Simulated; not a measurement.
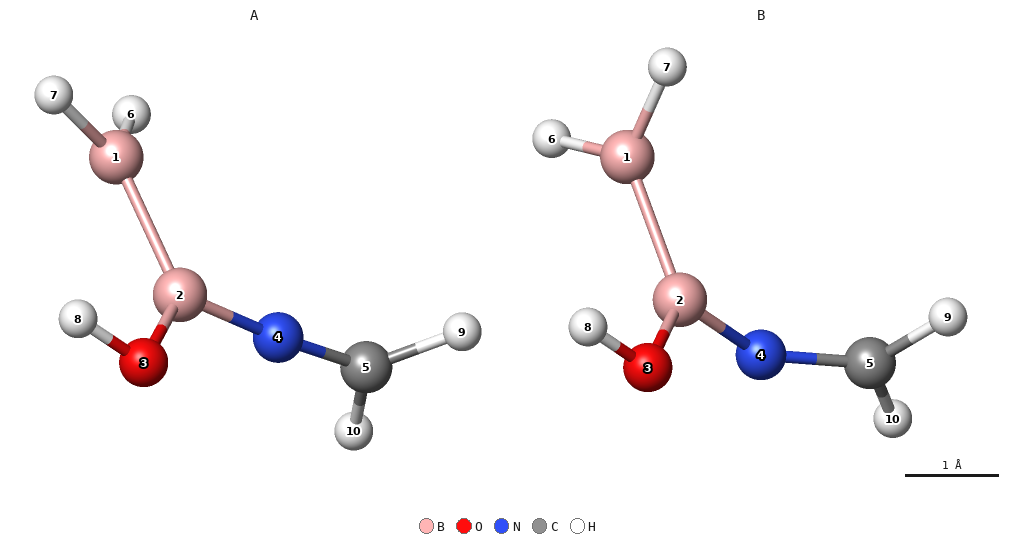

Two geometries of CH$_{5}$B$_{2}$NO, drawn at one scale. One is the start of a relaxation, the other its converged end. Style: ball-and-stick. Shown from a free direction.

Level of theory: RKS PBE0-D4/def2-TZVP. Set-up: force threshold 0.005 eV/Å; at most 150 steps.

> Which of the two is the end point?

Structure B is the relaxed one. The start comes from PBE-D4/def2-SVP. The atom that moves furthest after the best rigid fit is H7 (1.21 Å). By element the largest moves are H 1.21 Å, N 0.42 Å, B 0.15 Å, O 0.14 Å, C 0.10 Å. Some distances before and after: B1–H7 1.226 → 1.201 Å, B1–H6 1.219 → 1.198 Å, B1–B2 1.713 → 1.692 Å, C5–H10 1.117 → 1.095 Å. Bond angles that change, for instance: B2–N4–C5 175.1° → 146.2°, B2–O3–H8 109.6° → 113.3°. Among other motions, groups turn about B1–B2 by about 60°. The energy falls by 0.061 eV in 45 accepted moves (56 points after the start). The largest force component goes from 0.68 to 0.0035 eV/Å. The line search rejected the trial steps at points 2, 3, 6, 9, 10, 18, 22, 27 and more of the run, counted from 0.

Run time: the PBE0-D4/def2-TZVP relaxation behind this (10 atoms in its input) took 2.5 min of wall time on 2 threads of AMD EPYC 9B14. Command: `dft run in.yaml --threads 2 --pin off --events-out ev --progress --plain --max-ram 4352MiB`. The host was shared with other jobs. The program was a development build.
